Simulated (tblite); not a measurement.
# Geometry relaxation of C3H14OSi3

- system: C3H14OSi3
- method: GFN2-xTB geometry optimisation, gas phase (tblite 0.8.0)

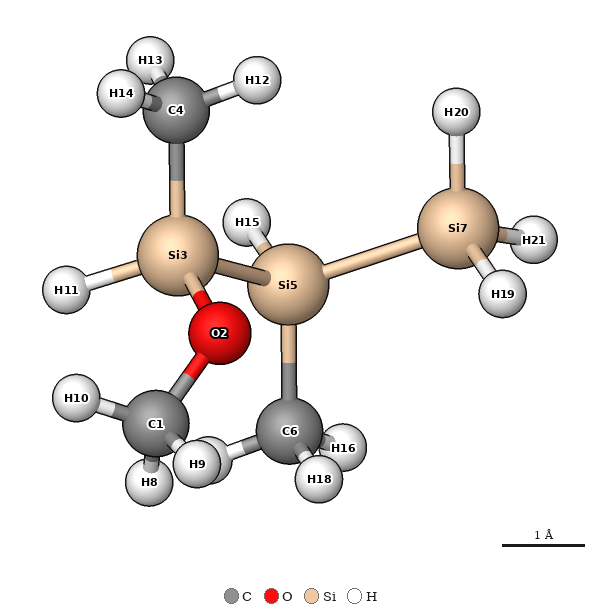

Figure 1. The input geometry (ball-and-stick view, seen at a tilt; atoms are numbered from 1 in the order of the input). Bond lengths as drawn: C–H 1.08 to 1.11 Å, C–O 1.42 Å, C–Si 1.83 to 1.85 Å, H–Si 1.49 Å, O–Si 1.66 Å and Si–Si 2.28 to 2.32 Å.

**Input file**
```
{"job": {"xc": "GFN2-xTB", "basis": "xTB", "kind": "relax"}, "charge": 0, "multiplicity": 1}
C      2.660700     1.133200    -0.161800
O      1.703300     0.322200     0.504700
Si     0.806200    -0.763200    -0.371300
C      0.826100    -2.464000     0.311100
Si    -1.386400    -0.007300    -0.489400
C     -1.409400     1.707700    -1.185600
Si    -2.196800    -0.004500     1.643800
H      2.167400     1.789500    -0.891100
H      3.145200     1.772100     0.582400
H      3.421100     0.528800    -0.641900
H      1.340800    -0.792800    -1.757800
H      0.449100    -2.500400     1.349400
H      0.210300    -3.154900    -0.266300
H      1.851300    -2.868600     0.329300
H     -2.190200    -0.904200    -1.367200
H     -2.427300     2.102800    -1.225500
H     -0.989600     1.737000    -2.193000
H     -0.817900     2.393600    -0.569600
H     -1.442300     0.945400     2.510300
H     -2.101900    -1.369800     2.238900
H     -3.628600     0.414200     1.650500
```

The first line tells a small driver script what to run in tblite; the rest is the geometry in Å.

Launch command:
```bash
OMP_NUM_THREADS=1 python <driver script> task.json out
```

**Log**
```
step      E/eV     max force
  0    -620.68399    1.946
  1    -620.80650    0.542
  2    -620.83218    0.379
  3    -620.85494    0.362
  4    -620.87154    0.379
  5    -620.89408    0.382
  6    -620.91481    0.298
  7    -620.93436    0.351
  8    -620.94984    0.341
  9    -620.96142    0.243
 10    -620.96893    0.206
 11    -620.97405    0.169
 12    -620.97882    0.165
 13    -620.98484    0.211
 14    -620.99164    0.185
 15    -620.99696    0.127
 16    -620.99972    0.106
 17    -621.00132    0.090
 18    -621.00306    0.094
 19    -621.00521    0.125
 20    -621.00770    0.166
 21    -621.01020    0.156
 22    -621.01247    0.107
 23    -621.01454    0.102
 24    -621.01659    0.130
 25    -621.01859    0.136
 26    -621.02025    0.095
 27    -621.02153    0.081
 28    -621.02282    0.089
 29    -621.02457    0.128
 30    -621.02670    0.148
 31    -621.02852    0.099
 32    -621.02963    0.070
 33    -621.03045    0.066
 34    -621.03150    0.088
 35    -621.03281    0.100
 36    -621.03390    0.062
 37    -621.03457    0.054
 38    -621.03511    0.052
 39    -621.03581    0.094
 40    -621.03695    0.111
 41    -621.03858    0.092
 42    -621.03965    0.071
 43    -621.04056    0.074
 44    -621.04170    0.104
 45    -621.04289    0.103
 46    -621.04382    0.078
 47    -621.04439    0.065
 48    -621.04489    0.055
 49    -621.04559    0.067
 50    -621.04643    0.071
 51    -621.04728    0.062
 52    -621.04795    0.063
 53    -621.04856    0.065
 54    -621.04927    0.070
 55    -621.05013    0.094
 56    -621.05107    0.093
 57    -621.05204    0.082
 58    -621.05303    0.083
 59    -621.05402    0.093
 60    -621.05493    0.091
 61    -621.05570    0.074
 62    -621.05641    0.063
 63    -621.05716    0.074
 64    -621.05790    0.066
 65    -621.05846    0.074
 66    -621.05890    0.067
 67    -621.05932    0.053
 68    -621.05980    0.037
 69    -621.05980    0.037
 70    -621.05990    0.032
 71    -621.06012    0.032
 72    -621.06024    0.044
 73    -621.06065    0.057
 74    -621.06099    0.045
 75    -621.06130    0.041
 76    -621.06151    0.040
 77    -621.06175    0.061
 78    -621.06200    0.059
 79    -621.06223    0.037
 80    -621.06241    0.039
 81    -621.06262    0.037
 82    -621.06289    0.051
 83    -621.06315    0.043
 84    -621.06334    0.032
 85    -621.06348    0.025
 86    -621.06362    0.034
 87    -621.06381    0.042
 88    -621.06401    0.034
 89    -621.06419    0.024
 90    -621.06435    0.029
 91    -621.06453    0.040
 92    -621.06471    0.038
 93    -621.06486    0.024
 94    -621.06497    0.022
 95    -621.06507    0.028
 96    -621.06519    0.032
 97    -621.06532    0.030
 98    -621.06544    0.023
 99    -621.06553    0.021
100    -621.06559    0.021
101    -621.06565    0.020
102    -621.06573    0.022
103    -621.06583    0.032
104    -621.06595    0.029
105    -621.06606    0.027
106    -621.06616    0.026
107    -621.06627    0.022
108    -621.06640    0.032
109    -621.06655    0.033
110    -621.06668    0.029
111    -621.06682    0.028
112    -621.06699    0.033
113    -621.06721    0.050
114    -621.06746    0.056
115    -621.06769    0.049
116    -621.06792    0.042
117    -621.06819    0.046
118    -621.06845    0.036
119    -621.06865    0.037
120    -621.06871    0.048
121    -621.06887    0.033
122    -621.06897    0.026
123    -621.06916    0.022
124    -621.06928    0.026
125    -621.06942    0.028
126    -621.06956    0.026
127    -621.06971    0.024
128    -621.06981    0.026
129    -621.06991    0.027
130    -621.07001    0.027
131    -621.07014    0.024
132    -621.07025    0.018
133    -621.07034    0.025
134    -621.07043    0.028
135    -621.07055    0.039
136    -621.07069    0.033
137    -621.07095    0.031
138    -621.07106    0.030
139    -621.07131    0.038
140    -621.07155    0.034
141    -621.07175    0.067
142    -621.07204    0.041
143    -621.07224    0.038
144    -621.07268    0.044
145    -621.07289    0.036
146    -621.07314    0.035
147    -621.07329    0.031
148    -621.07342    0.031
149    -621.07369    0.046
150    -621.07403    0.059
151    -621.07439    0.050
152    -621.07457    0.042
153    -621.07478    0.044
154    -621.07492    0.037
155    -621.07522    0.032
156    -621.07530    0.022
157    -621.07540    0.020
158    -621.07546    0.018
159    -621.07553    0.020
160    -621.07558    0.017
161    -621.07562    0.013
162    -621.07566    0.016
163    -621.07572    0.025
164    -621.07581    0.030
165    -621.07593    0.026
166    -621.07604    0.027
167    -621.07614    0.025
168    -621.07624    0.025
169    -621.07637    0.026
170    -621.07651    0.023
171    -621.07661    0.023
172    -621.07668    0.034
173    -621.07677    0.027
174    -621.07688    0.026
175    -621.07711    0.028
176    -621.07721    0.031
177    -621.07737    0.030
178    -621.07750    0.023
179    -621.07765    0.027
180    -621.07779    0.027
181    -621.07793    0.025
182    -621.07804    0.026
183    -621.07813    0.019
184    -621.07820    0.023
185    -621.07823    0.020
186    -621.07828    0.018
187    -621.07834    0.017
188    -621.07839    0.017
189    -621.07845    0.014
190    -621.07850    0.017
191    -621.07856    0.020
192    -621.07863    0.020
193    -621.07872    0.020
194    -621.07880    0.018
195    -621.07886    0.021
196    -621.07893    0.025
197    -621.07904    0.026
198    -621.07918    0.027
199    -621.07935    0.024
200    -621.07952    0.029
201    -621.07969    0.028
202    -621.07982    0.055
203    -621.08006    0.032
204    -621.08024    0.020
205    -621.08042    0.027
206    -621.08049    0.030
207    -621.08066    0.030
208    -621.08078    0.027
209    -621.08089    0.024
210    -621.08096    0.019
211    -621.08100    0.017
212    -621.08104    0.013
213    -621.08107    0.017
214    -621.08111    0.021
215    -621.08117    0.019
216    -621.08123    0.016
217    -621.08130    0.021
218    -621.08138    0.021
219    -621.08149    0.028
220    -621.08160    0.027
221    -621.08168    0.026
222    -621.08175    0.018
223    -621.08180    0.021
224    -621.08186    0.022
225    -621.08192    0.018
226    -621.08199    0.021
227    -621.08204    0.023
228    -621.08210    0.024
229    -621.08217    0.019
230    -621.08222    0.017
231    -621.08227    0.012
232    -621.08230    0.013
233    -621.08233    0.015
234    -621.08237    0.015
235    -621.08242    0.015
236    -621.08247    0.013
237    -621.08252    0.016
238    -621.08257    0.021
239    -621.08263    0.019
240    -621.08271    0.022
241    -621.08279    0.019
242    -621.08286    0.017
243    -621.08291    0.017
244    -621.08297    0.024
245    -621.08307    0.033
246    -621.08320    0.032
247    -621.08334    0.027
248    -621.08347    0.030
249    -621.08362    0.033
250    -621.08379    0.038
251    -621.08395    0.031
252    -621.08405    0.020
253    -621.08412    0.019
254    -621.08419    0.020
255    -621.08428    0.024
256    -621.08440    0.026
257    -621.08450    0.026
258    -621.08457    0.017
259    -621.08463    0.017
260    -621.08470    0.018
261    -621.08478    0.026
262    -621.08487    0.028
263    -621.08494    0.021
264    -621.08498    0.021
265    -621.08503    0.022
266    -621.08510    0.026
267    -621.08520    0.028
268    -621.08530    0.026
269    -621.08540    0.022
270    -621.08550    0.030
271    -621.08561    0.035
272    -621.08572    0.026
273    -621.08583    0.024
274    -621.08596    0.030
275    -621.08611    0.039
276    -621.08632    0.040
277    -621.08653    0.028
278    -621.08671    0.026
279    -621.08689    0.036
280    -621.08716    0.049
281    -621.08754    0.064
282    -621.08796    0.053
283    -621.08825    0.046
284    -621.08841    0.039
285    -621.08856    0.043
286    -621.08872    0.036
287    -621.08898    0.026
288    -621.08916    0.024
289    -621.08930    0.025
290    -621.08942    0.021
291    -621.08951    0.034
292    -621.08959    0.029
293    -621.08967    0.014
294    -621.08973    0.012
295    -621.08978    0.013
296    -621.08984    0.016
297    -621.08990    0.016
298    -621.08995    0.020
299    -621.09001    0.018
300    -621.09005    0.010
301    -621.09007    0.010
302    -621.09011    0.011
303    -621.09014    0.012
304    -621.09018    0.013
305    -621.09022    0.013
306    -621.09026    0.016
307    -621.09030    0.017
308    -621.09036    0.017
309    -621.09043    0.019
310    -621.09048    0.018
311    -621.09052    0.012
312    -621.09055    0.011
313    -621.09059    0.011
314    -621.09062    0.011
315    -621.09065    0.010
316    -621.09067    0.012
317    -621.09069    0.010
318    -621.09070    0.006
319    -621.09071    0.006
320    -621.09071    0.005
321    -621.09072    0.007
322    -621.09073    0.007
323    -621.09073    0.006
324    -621.09074    0.005
325    -621.09074    0.005
326    -621.09075    0.005
327    -621.09075    0.006
328    -621.09076    0.007
329    -621.09076    0.006
330    -621.09076    0.007
331    -621.09077    0.007
332    -621.09078    0.005
333    -621.09078    0.005
334    -621.09079    0.006
335    -621.09080    0.008
336    -621.09081    0.012
337    -621.09082    0.012
338    -621.09083    0.010
339    -621.09085    0.007
340    -621.09086    0.008
341    -621.09087    0.010
342    -621.09088    0.009
343    -621.09089    0.008
344    -621.09090    0.008
345    -621.09091    0.009
346    -621.09093    0.011
347    -621.09095    0.009
348    -621.09096    0.011
349    -621.09098    0.009
350    -621.09100    0.007
351    -621.09102    0.006
352    -621.09102    0.006
353    -621.09103    0.007
354    -621.09104    0.007
355    -621.09105    0.009
356    -621.09107    0.010
357    -621.09108    0.008
358    -621.09109    0.009
359    -621.09111    0.010
360    -621.09112    0.010
361    -621.09114    0.011
362    -621.09115    0.009
363    -621.09117    0.008
364    -621.09118    0.007
365    -621.09120    0.010
366    -621.09121    0.013
367    -621.09123    0.013
368    -621.09124    0.008
369    -621.09125    0.008
370    -621.09126    0.009
371    -621.09127    0.007
372    -621.09128    0.007
373    -621.09128    0.005
374    -621.09129    0.006
375    -621.09129    0.006
376    -621.09130    0.006
377    -621.09130    0.004
```

**Trajectory as extended XYZ (Å, eV, eV/Å), 5 of the 12 frames kept, from step=0 to step=377**
```
21
Properties=species:S:1:pos:R:3:forces:R:3 step=0 energy=-620.68399
C     2.6607    1.1332   -0.1618   -0.4500   0.2430   0.6430
O     1.7033    0.3222    0.5047    0.3990  -0.1050  -0.8090
Si    0.8062   -0.7632   -0.3713   -0.4450   1.5020  -0.9230
C     0.8261   -2.4640    0.3111    0.4790  -1.5210   1.1160
Si   -1.3864   -0.0073   -0.4894    0.3960  -1.2910   0.3180
C    -1.4094    1.7077   -1.1856   -0.1010   1.1980  -0.4940
Si   -2.1968   -0.0045    1.6438   -0.4690   0.0730   0.5540
H     2.1674    1.7895   -0.8911    0.1140  -0.2520   0.0400
H     3.1452    1.7721    0.5824   -0.0870  -0.1160   0.0510
H     3.4211    0.5288   -0.6419    0.0250  -0.0860  -0.1790
H     1.3408   -0.7928   -1.7578    0.2200  -0.1120   0.1570
H     0.4491   -2.5004    1.3494    0.2200   0.0340  -0.5020
H     0.2103   -3.1549   -0.2663    0.1320   0.2470   0.0330
H     1.8513   -2.8686    0.3293   -0.4280  -0.0120   0.0660
H    -2.1902   -0.9042   -1.3672    0.0880   0.1960   0.0340
H    -2.4273    2.1028   -1.2255    0.1960   0.0570  -0.1010
H    -0.9896    1.7370   -2.1930   -0.1280   0.0970   0.0950
H    -0.8179    2.3936   -0.5696   -0.1440  -0.1490  -0.1330
H    -1.4423    0.9454    2.5103   -0.2900  -0.3200  -0.1400
H    -2.1019   -1.3698    2.2389   -0.0880   0.4570  -0.0550
H    -3.6286    0.4142    1.6505    0.3620  -0.1390   0.2260
21
Properties=species:S:1:pos:R:3:forces:R:3 step=102 energy=-621.06573
C     2.4701    1.1929   -0.1025   -0.0040  -0.0050  -0.0040
O     1.9491   -0.0617    0.1956   -0.0010  -0.0030  -0.0050
Si    0.8474   -0.9506   -0.6203    0.0080  -0.0070   0.0040
C     0.9155   -2.5814    0.3414   -0.0010   0.0060  -0.0060
Si   -1.2777   -0.0051   -0.4811    0.0140  -0.0160   0.0040
C    -1.2997    1.7694   -1.2024    0.0040   0.0090  -0.0090
Si   -2.2053    0.0798    1.6528   -0.0070  -0.0010   0.0210
H     1.7155    1.8511   -0.5400   -0.0050  -0.0030   0.0090
H     2.8432    1.6401    0.8208   -0.0040  -0.0090  -0.0080
H     3.2976    1.0976   -0.8108   -0.0060   0.0110  -0.0040
H     1.3451   -1.1863   -1.9951    0.0040   0.0040   0.0140
H     0.6361   -2.4420    1.3815   -0.0040  -0.0040  -0.0110
H     0.2260   -3.2975   -0.0936    0.0000   0.0050   0.0060
H     1.9066   -3.0238    0.3263   -0.0080   0.0040  -0.0030
H    -2.1915   -0.7616   -1.3712    0.0100  -0.0030   0.0050
H    -2.3107    2.1625   -1.2573   -0.0120  -0.0040   0.0010
H    -0.8868    1.7979   -2.2069    0.0090   0.0050  -0.0190
H    -0.7207    2.4568   -0.5907    0.0050   0.0060   0.0100
H    -1.4759    0.9812    2.5546   -0.0030  -0.0030  -0.0070
H    -2.1921   -1.2362    2.3015   -0.0040   0.0070  -0.0010
H    -3.6006    0.5339    1.6971    0.0070   0.0000   0.0010
21
Properties=species:S:1:pos:R:3:forces:R:3 step=205 energy=-621.08042
C     2.3398    1.2181    0.1034   -0.0030   0.0040   0.0020
O     1.9668   -0.1125    0.2529   -0.0030  -0.0070   0.0050
Si    0.8761   -0.9622   -0.6181   -0.0150   0.0030  -0.0080
C     0.9478   -2.6457    0.2422    0.0080  -0.0080  -0.0050
Si   -1.2580   -0.0419   -0.4754    0.0170   0.0080  -0.0030
C    -1.2861    1.6594   -1.3564   -0.0030   0.0010  -0.0040
Si   -2.1332    0.2267    1.6664   -0.0040   0.0050   0.0140
H     1.5296    1.8857    0.4116    0.0020  -0.0050  -0.0010
H     3.2099    1.4009    0.7359   -0.0050   0.0060  -0.0110
H     2.5977    1.4420   -0.9353    0.0040   0.0010   0.0160
H     1.4072   -1.0936   -1.9946   -0.0050   0.0020   0.0110
H     0.6088   -2.5844    1.2718    0.0050   0.0020  -0.0040
H     0.3085   -3.3539   -0.2738   -0.0060  -0.0010  -0.0060
H     1.9537   -3.0510    0.2504    0.0120  -0.0200   0.0140
H    -2.1898   -0.8825   -1.2642   -0.0030   0.0050  -0.0040
H    -2.2928    2.0624   -1.4192   -0.0070  -0.0080   0.0040
H    -0.9015    1.5867   -2.3703   -0.0010   0.0070   0.0000
H    -0.6777    2.3908   -0.8296   -0.0040   0.0000  -0.0060
H    -1.2900    1.0755    2.5187    0.0150  -0.0070  -0.0020
H    -2.2649   -1.0536    2.3711    0.0050   0.0160  -0.0050
H    -3.4609    0.8500    1.7121   -0.0100  -0.0050  -0.0060
21
Properties=species:S:1:pos:R:3:forces:R:3 step=274 energy=-621.08596
C     2.2049    1.2068    0.3356   -0.0040   0.0130   0.0040
O     1.9390   -0.1582    0.3269    0.0100   0.0030  -0.0040
Si    0.8924   -0.9689   -0.6325    0.0030   0.0130   0.0080
C     0.9708   -2.7128    0.0966    0.0030  -0.0030   0.0000
Si   -1.2455   -0.0601   -0.4749    0.0100  -0.0160  -0.0230
C    -1.3356    1.5551   -1.5005   -0.0020  -0.0070  -0.0030
Si   -1.9797    0.4039    1.6857   -0.0030   0.0040  -0.0070
H     1.3735    1.7575    0.7858   -0.0100   0.0020  -0.0020
H     3.1047    1.3797    0.9282   -0.0070  -0.0210  -0.0040
H     2.3665    1.5892   -0.6757    0.0080  -0.0170   0.0010
H     1.4657   -1.0002   -1.9967   -0.0020   0.0200  -0.0080
H     0.5778   -2.7422    1.1081   -0.0080  -0.0020  -0.0010
H     0.3766   -3.3873   -0.5103   -0.0030  -0.0170   0.0120
H     1.9840   -3.0990    0.1283    0.0100   0.0010  -0.0040
H    -2.2142   -0.9681   -1.1352    0.0090   0.0070   0.0110
H    -2.3499    1.9411   -1.5430   -0.0010   0.0090   0.0050
H    -1.0068    1.3933   -2.5233    0.0000   0.0040  -0.0070
H    -0.7072    2.3346   -1.0764   -0.0060  -0.0010   0.0000
H    -1.0286    1.2512    2.4171    0.0090   0.0190   0.0070
H    -2.1338   -0.8078    2.4945   -0.0070  -0.0180   0.0090
H    -3.2634    1.1092    1.7612   -0.0110   0.0060   0.0050
21
Properties=species:S:1:pos:R:3:forces:R:3 step=377 energy=-621.09130
C     2.2124    1.1386    0.5181    0.0000  -0.0010   0.0010
O     1.9174   -0.2163    0.4201    0.0010   0.0010   0.0000
Si    0.8983   -0.9378   -0.6347    0.0010   0.0000   0.0010
C     1.0043   -2.7447   -0.0804    0.0010   0.0010   0.0000
Si   -1.2491   -0.0638   -0.4263   -0.0020   0.0030  -0.0010
C    -1.4466    1.4503   -1.5828    0.0000  -0.0010   0.0010
Si   -1.9113    0.5826    1.7126    0.0000  -0.0030  -0.0010
H     1.3088    1.7231    0.7165    0.0000   0.0010   0.0000
H     2.9142    1.2771    1.3415    0.0000  -0.0010  -0.0010
H     2.6679    1.5067   -0.4053   -0.0010  -0.0010   0.0020
H     1.4808   -0.8159   -1.9906    0.0000  -0.0010  -0.0010
H     0.6430   -2.8705    0.9356   -0.0020   0.0010  -0.0020
H     0.3950   -3.3670   -0.7271    0.0010   0.0000   0.0010
H     2.0206   -3.1233   -0.1157    0.0000   0.0010   0.0010
H    -2.2217   -1.0539   -0.9474   -0.0010   0.0020   0.0010
H    -2.4678    1.8204   -1.5783    0.0000   0.0010  -0.0010
H    -1.1945    1.2024   -2.6101   -0.0010   0.0000   0.0000
H    -0.8023    2.2722   -1.2794    0.0010  -0.0020   0.0000
H    -1.0058    1.5851    2.2930    0.0000   0.0010  -0.0010
H    -1.9267   -0.5372    2.6583    0.0030   0.0000  -0.0010
H    -3.2458    1.1886    1.7819   -0.0010   0.0000   0.0000
```

**Summary**

| quantity | value |
| --- | --- |
| outcome | converged |
| total energy | −621.0913 eV |
| hardware | 1 CPU thread, shared host |
| wall time | 4.4 s |
| peak memory | 0.21 GiB |

Hardware: one thread of Intel Xeon at 2.8 GHz. The machine was shared with other jobs.
